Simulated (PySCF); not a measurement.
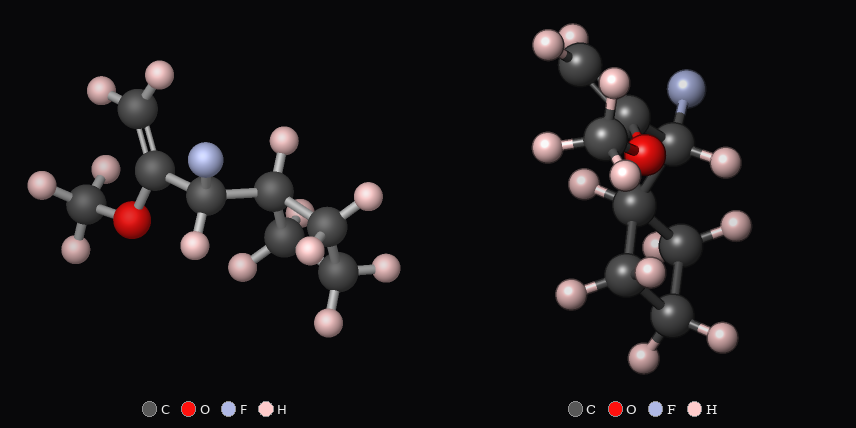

Both panels show the same species.

Computed geometry: GFN2-xTB optimisation. No frequency run is at hand to confirm it as a minimum.

Question: Count the atoms of each element.

Answer: C8H13FO, 23 atoms: 8 carbon, 13 hydrogen, 1 fluorine and 1 oxygen.

Question: What is the point group of this geometry?

Answer: C1.

Question: Name functional groups in it.

Answer: Among them: ether, alkene, C–F bond.

Question: Count the bonded pairs by element.

Answer: 13 C–H, 7 C–C, 2 C–O, 1 C–F.

More results for the same structure follow; atom numbers are the same in all pictures, views and colours differ.

### Shape

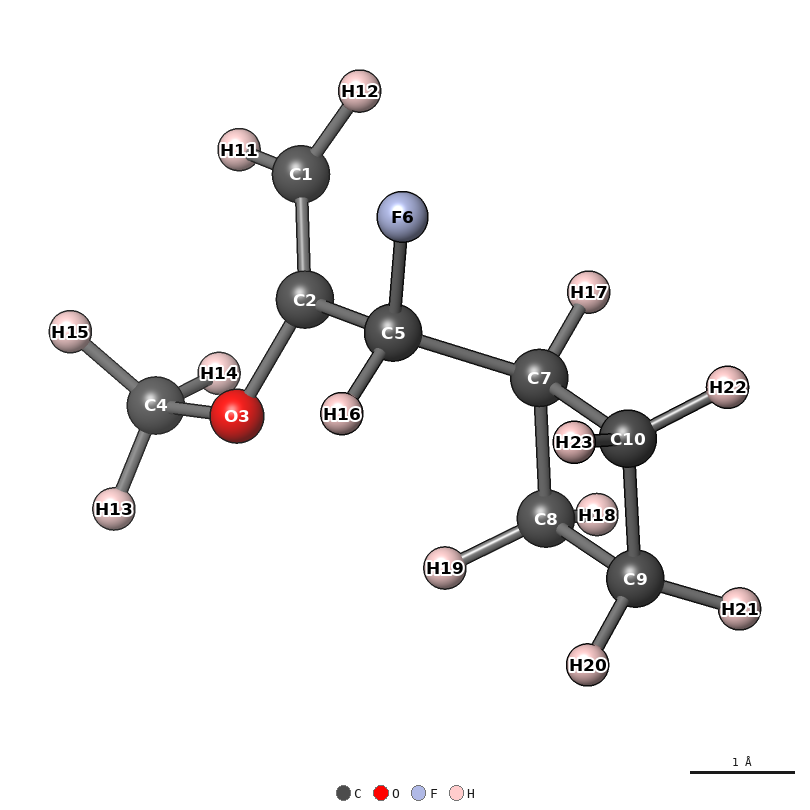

Numbered structure. No frequency run is at hand to confirm it as a minimum.

List the bonds and their lengths. Leave out bonds to hydrogen.

```tsv
bond	length (Å)	order
C1–C2	1.326	double
C2–O3	1.364	single
C2–C5	1.512	single
O3–C4	1.408	single
C5–F6	1.382	single
C5–C7	1.526	single
C7–C8	1.538	single
C7–C10	1.541	single
C8–C9	1.537	single
C9–C10	1.537	single
```

### Ring current

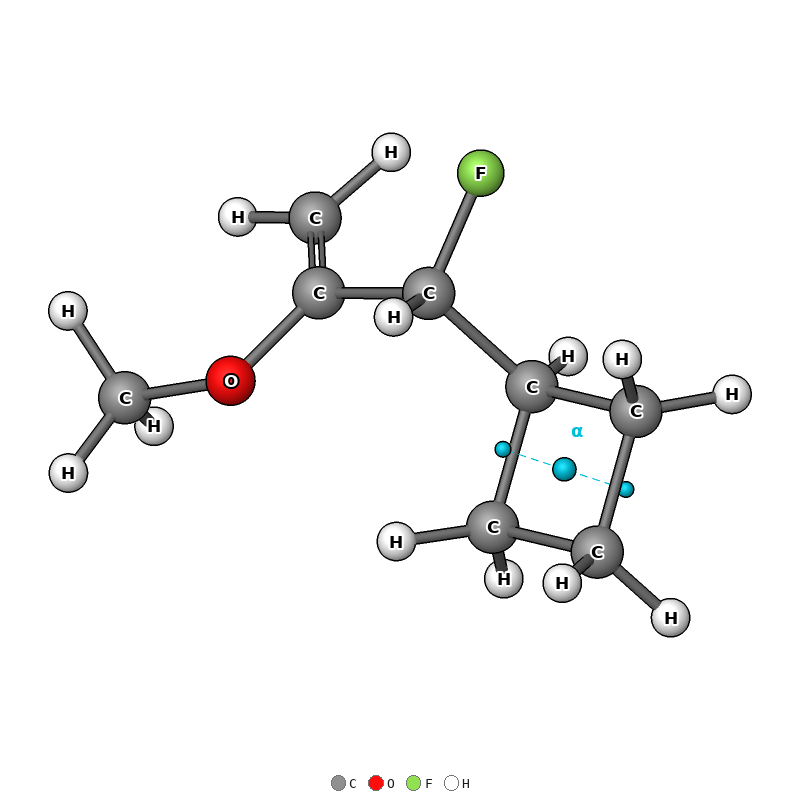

The small points mark where nucleus-independent chemical shifts (NICS) were computed: at the centre of each lettered ring and 1 Å above and below it. No frequency run is at hand to confirm it as a minimum. Level of theory: GIAO PBE0/pcSseg-1 NMR shielding, non-relativistic, gas phase (PySCF 2.14.0).

Give NICS(0), NICS(1) and the out-of-plane component NICS(1)zz for each ring (means of the two sides).

| ring | members | NICS(0) | NICS(1) | NICS(1)zz |
| --- | --- | --- | --- | --- |
| α | C4 | 2.1 | 0.5 | 5.3 |

Values in ppm.

### NMR shielding

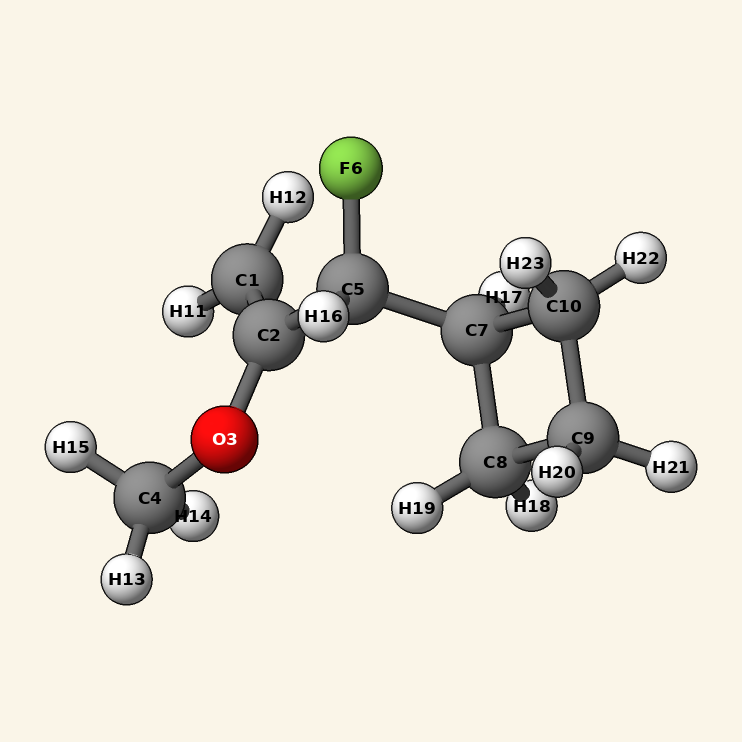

No frequency run is at hand to confirm it as a minimum. Properties computed with GIAO PBE0/pcSseg-1 NMR shielding, non-relativistic, gas phase (PySCF 2.14.0). Principal shieldings σ11 ≤ σ22 ≤ σ33, span Ω = σ33 − σ11, skew κ = 3(σiso − σ22)/Ω.

Give the shielding tensors of the F atoms.

```tsv
atom	σ11	σ22	σ33	σiso	Ω	κ
F6	356.5	387.1	407.8	383.8	51.2	−0.20
```

Shieldings and span in ppm.

### Quadrupole coupling

No frequency run is at hand to confirm it as a minimum. Electric field gradients from the ground-state density, PBE0/pcSseg-1 (PySCF 2.14.0), non-relativistic apart from any core potentials.

Give the largest field-gradient component, the quadrupole coupling constant and the asymmetry for 17O at O3 (Q = −25.6 mb).

```
atom  V_zz (a.u.)  e²qQ/h (MHz)     η
  O3        1.873        −11.27  0.68
```

### Electronic properties

No frequency run is at hand to confirm it as a minimum. Level of theory: PBE0/pcSseg-1, gas phase (PySCF 2.14.0).

Question: Give the HOMO energy (Kohn–Sham orbital) at this level.

Answer: −6.75 eV.

Question: Give the LUMO energy (Kohn–Sham orbital) at this level.

Answer: 0.69 eV.

Question: Give the dipole moment at this level.

Answer: 2.35 D.

Cost: the PBE0/pcSseg-1 NMR shielding run behind this (23 atoms in its input) took 44 s on one thread (processor not recorded).
